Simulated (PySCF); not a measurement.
## Electronic structure of C₈H₉MoO₅Sb (Mo(SbMe3)(CO)5) in real space

```json
{"atom": "Mo", "x (Å)": "-0.0153", "y (Å)": "-0.0250", "z (Å)": "-1.8462"}
{"atom": "Sb", "x (Å)": "0.0007", "y (Å)": "0.0051", "z (Å)": "0.8953"}
{"atom": "C", "x (Å)": "1.7546", "y (Å)": "0.7416", "z (Å)": "1.8841"}
{"atom": "C", "x (Å)": "-1.4939", "y (Å)": "1.1776", "z (Å)": "1.8888"}
{"atom": "C", "x (Å)": "-0.2498", "y (Å)": "-1.8509", "z (Å)": "1.9385"}
{"atom": "H", "x (Å)": "1.6321", "y (Å)": "0.6900", "z (Å)": "2.9748"}
{"atom": "H", "x (Å)": "1.9274", "y (Å)": "1.7830", "z (Å)": "1.5789"}
{"atom": "H", "x (Å)": "2.6195", "y (Å)": "0.1364", "z (Å)": "1.5785"}
{"atom": "H", "x (Å)": "-1.3917", "y (Å)": "2.2267", "z (Å)": "1.5781"}
{"atom": "H", "x (Å)": "-2.4883", "y (Å)": "0.8161", "z (Å)": "1.5909"}
{"atom": "H", "x (Å)": "-1.3824", "y (Å)": "1.1005", "z (Å)": "2.9792"}
{"atom": "H", "x (Å)": "-1.2160", "y (Å)": "-2.2924", "z (Å)": "1.6570"}
{"atom": "H", "x (Å)": "0.5528", "y (Å)": "-2.5410", "z (Å)": "1.6432"}
{"atom": "H", "x (Å)": "-0.2189", "y (Å)": "-1.6886", "z (Å)": "3.0249"}
{"atom": "C", "x (Å)": "-0.0312", "y (Å)": "-0.0364", "z (Å)": "-3.8403"}
{"atom": "O", "x (Å)": "-0.0399", "y (Å)": "-0.0438", "z (Å)": "-4.9880"}
{"atom": "C", "x (Å)": "2.0244", "y (Å)": "0.0080", "z (Å)": "-1.8462"}
{"atom": "O", "x (Å)": "3.1702", "y (Å)": "0.0268", "z (Å)": "-1.8430"}
{"atom": "C", "x (Å)": "-2.0543", "y (Å)": "-0.0573", "z (Å)": "-1.8079"}
{"atom": "O", "x (Å)": "-3.2000", "y (Å)": "-0.0756", "z (Å)": "-1.7840"}
{"atom": "C", "x (Å)": "-0.0490", "y (Å)": "2.0138", "z (Å)": "-1.8393"}
{"atom": "O", "x (Å)": "-0.0708", "y (Å)": "3.1597", "z (Å)": "-1.8330"}
{"atom": "C", "x (Å)": "0.0195", "y (Å)": "-2.0648", "z (Å)": "-1.8200"}
{"atom": "O", "x (Å)": "0.0427", "y (Å)": "-3.2103", "z (Å)": "-1.8046"}
```

Geometry: PBE0-D3(BJ)/def2-SVP; core potentials replace the inner electrons of Mo and Sb.

These are results of PySCF 2.14.0, CAM-B3LYP/def2-SVPD, SCF density, gas phase, scalar-relativistic core potentials on the heavy atoms, not measurements.

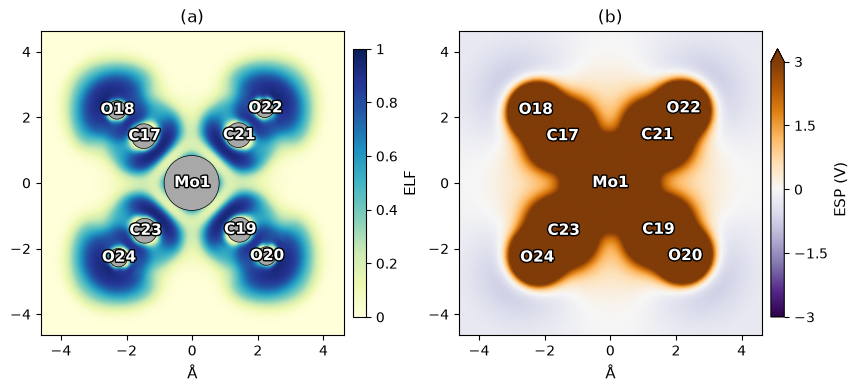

Figure 1. (a) ELF; (b) electrostatic potential on the plane of atoms C19, Mo1 and C21. Grey discs cover the atomic cores in the ELF map.

### Read the bonding off the picture.

- The plane passes through Mo, C and O nuclei.
- C–O (1.15 Å): the ELF peaks at about 0.85 between the atoms; a multiple bond.
- C–Mo (2.04 Å): the ELF peaks at about 0.95 in the valence shell of C, 0.6 Å from its nucleus, and is about 0.15 at the midpoint.
- The ELF also peaks beside O24, O20, O18 and O22, away from the bonds: lone-pair regions.
- In this plane, outside the dense part of the molecule, the potential is most negative (−0.7 V) near O24.

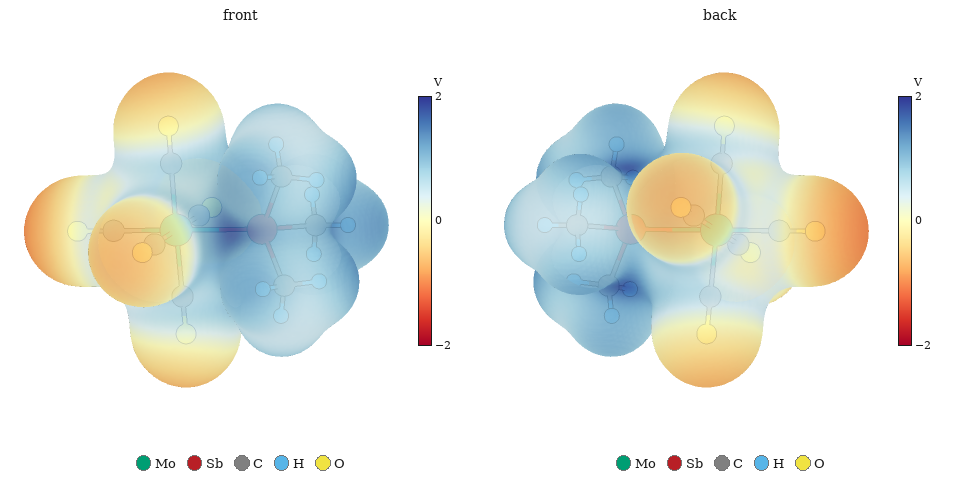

Figure 2. The molecular electrostatic potential painted on the density surface at 0.002 e/bohr³, seen from the front and from behind; the colour scale runs from red (negative) to blue (positive).

### Which sites attract a positive test charge, and which a negative one?

A positive charge is drawn to the negative regions and a negative charge to the positive ones. The most negative region (about −1.0 V) lies over O16, the most positive (about +1.7 V) over Sb2.

### How polar is the molecule by this calculation?

Its dipole moment is 5.50 D.

Run time: the TDDFT CAM-B3LYP/def2-SVPD run behind this (24 atoms in its input) needed 2.7 min of wall time on 2 threads of AMD EPYC 9R45, with a peak memory of 4.2 GiB. The host was shared with other jobs.
